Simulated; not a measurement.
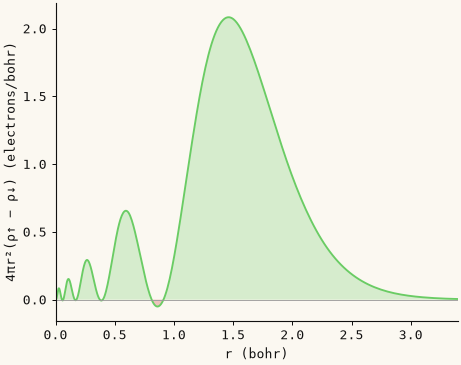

U¹⁰⁺ (Z = 92, 82 electrons); electrons: [Xe] 4f14 5d10 6s2 6p2 (high spin). Computed with the in-house radial solver: scalar-relativistic Kohn-Sham, PBEsol, spin-polarised, spherical densities, point nucleus.

The plot shows the radial spin density.

Q: Read the plot.

Answer: The curve integrates to 2 unpaired electrons, held by 6p (+2). Its largest value, 2.08 electrons/bohr, lies near r = 1.5 bohr. Regions of the opposite sign hold 0.0036 electrons in all, from the polarisation of filled shells.

The run behind this took 0.26 s of wall time on one thread (processor not recorded).
